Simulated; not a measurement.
**Run report: CH$_{5}$NSi, frequency calculation**

System: CH$_{5}$NSi.
Method: HF/STO-3G, RHF.

The geometry was optimised with HF/STO-3G. Figures and captions count atoms from 1; the log counts them from 0 in places.

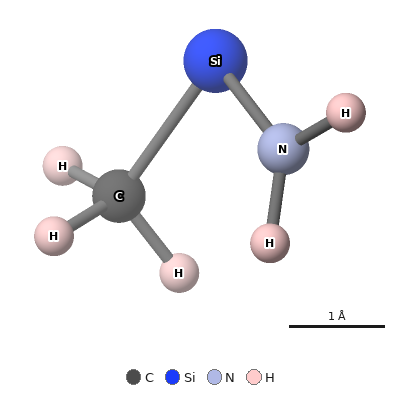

Fig. 1: The input geometry (ball-and-stick view, seen at a tilt).

**The input**
```yaml
crystal:
  periodic: [false, false, false]
  atoms:
    - {symbol: C, position_ang: [-0.603384, 0.800638, -0.593638]}
    - {symbol: Si, position_ang: [1.145311, 0.581790, 0.114471]}
    - {symbol: "N", position_ang: [0.874077, -0.964248, 0.734647]}
    - {symbol: H, position_ang: [-0.836418, 0.036052, -1.325858]}
    - {symbol: H, position_ang: [-0.731008, 1.758315, -1.081447]}
    - {symbol: H, position_ang: [-1.358884, 0.733954, 0.180846]}
    - {symbol: H, position_ang: [1.587901, -1.495257, 1.227720]}
    - {symbol: H, position_ang: [0.014505, -1.508145, 0.687459]}
basis:
  gaussian:
    orbitals: STO-3G
total_charge: 0
hamiltonian:
  xc: hf
phonons:
  temperatures: {t_min: 298.15, t_max: 298.15, t_step: 1}
```

Run as:
```bash
dft run in.yaml --threads 1 --pin off --max-ram 3480MiB --events-out events.jsonl --progress --plain --runs-dir runs
```

**What the program printed**
```
Functional definition: HF
  name "HF"
  exchange = exact_x
  correlation = 0
330 factors; integrals over basis functions are off by at most 1.2e-5 eV
mean field evaluation 1: about -10329.9717 eV, gradient 1.4e1 eV
mean field evaluation 2: about -10330.0438 eV, gradient 1.4e1 eV
mean field evaluation 4: about -10330.6608 eV, gradient 1.2e0 eV
mean field evaluation 8: about -10330.6673 eV, gradient 7.1e-6 eV
mean field -10330.66731877 eV, -379.6450215868 hartree, gradient 1.3e-5 eV, S^2 0.000000; 0 other end points of the search recorded, 0 dependent functions left out
the calculation of the forces begins
reference -10330.66731877 eV, -379.6450215868 hartree; 16, 16 occupied and 8, 8 virtual orbitals, 330 factors
these checks for a lower state are left out or cut short: stability, starts, cluster_reference, orbital_swaps, neighbouring_geometries, increment
330 factors; integrals over basis functions are off by at most 1.2e-5 eV
mean field evaluation 16: about -10330.6671 eV, gradient 5.5e-7 eV
mean field -10330.66713168 eV, -379.6450147117 hartree, gradient 5.5e-7 eV, S^2 0.000000; 0 other end points of the search recorded, 0 dependent functions left out
[... from here on the field's lines of each further geometry are left out, up to the last ...]
the calculation of the forces begins
reference -10330.66730760 eV, -379.6450211765 hartree; 16, 16 occupied and 8, 8 virtual orbitals, 330 factors
these checks for a lower state are left out or cut short: stability, starts, cluster_reference, orbital_swaps, neighbouring_geometries, increment
330 factors; integrals over basis functions are off by at most 1.2e-5 eV
mean field -10330.66731103 eV, -379.6450213024 hartree, gradient 5.4e-7 eV, S^2 0.000000; 0 other end points of the search recorded, 0 dependent functions left out
the calculation of the forces begins
reference -10330.66731103 eV, -379.6450213024 hartree; 16, 16 occupied and 8, 8 virtual orbitals, 330 factors
Total energy: -10330.66731877 eV, -379.6450215868 hartree
Atom 0 at    -0.603384     0.800638    -0.593638 Å, force     0.000064     0.000737     0.000060 eV/Å
Atom 1 at     1.145311     0.581790     0.114471 Å, force    -0.000903     0.000103    -0.000573 eV/Å
Atom 2 at     0.874077    -0.964248     0.734647 Å, force     0.001193    -0.001967     0.001108 eV/Å
Atom 3 at    -0.836418     0.036052    -1.325858 Å, force     0.000250    -0.000483    -0.000366 eV/Å
Atom 4 at    -0.731008     1.758315    -1.081447 Å, force     0.000113    -0.000109     0.000028 eV/Å
Atom 5 at    -1.358884     0.733954     0.180846 Å, force    -0.000398    -0.000052     0.000493 eV/Å
Atom 6 at     1.587901    -1.495257     1.227720 Å, force    -0.000368     0.000148    -0.000057 eV/Å
Atom 7 at     0.014505    -1.508145     0.687459 Å, force     0.000049     0.001622    -0.000693 eV/Å
Dipole moment:     0.042255    -0.169410     0.092909 e Å
Vibrations: 73.95 358.12 567.02 616.20 810.77 901.15 946.22 986.46 1105.23 1669.53 1860.98 1874.39 1982.25 3536.41 3714.24 3730.99 3998.95 4190.49 cm⁻¹, zero-point energy 2.040988 eV
```

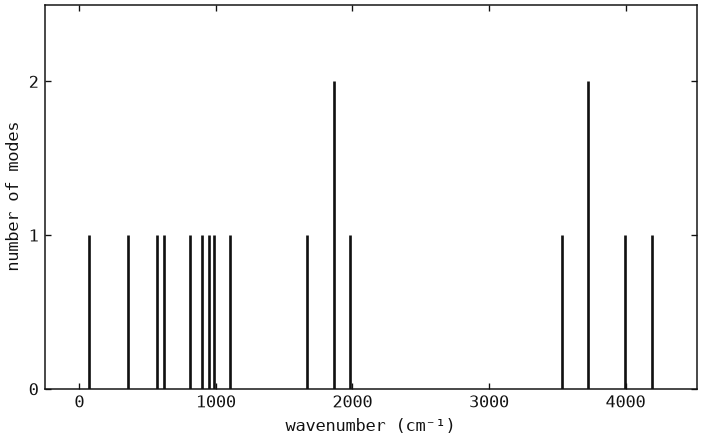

Fig. 2: Harmonic vibrational wavenumbers from the force constants; neighbouring modes closer than 19 cm⁻¹ are counted in one stick. 18 modes from 74 to 4190 cm⁻¹, none imaginary.

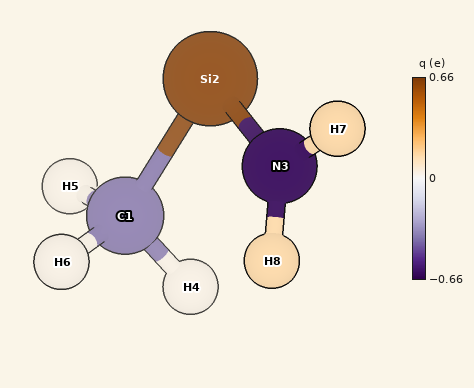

Fig. 3: Mulliken charges, as the colour of each atom (ball-and-stick view, seen at an oblique angle; atoms are numbered from 1 in the order of the input; Mulliken charges depend strongly on the basis). By element: C −0.41, Si +0.63, N −0.62 and H +0.03 to +0.15 e.

**Results in brief**

```json
{"quantity": "outcome", "value": "converged"}
{"quantity": "total energy", "value": "−379.645022 hartree"}
{"quantity": "basis functions", "value": "24"}
{"quantity": "largest force", "value": "0.003 eV/Å"}
{"quantity": "zero-point energy", "value": "0.075005 hartree"}
{"quantity": "dipole moment", "value": "0.95 D"}
{"quantity": "wavenumbers, lowest and highest", "value": "74 and 4190 cm⁻¹"}
{"quantity": "hardware", "value": "1 thread of Arm Neoverse V2, 24 GiB of memory available, shared host"}
{"quantity": "wall time", "value": "10 s"}
{"quantity": "peak memory", "value": "0.083 GiB"}
```
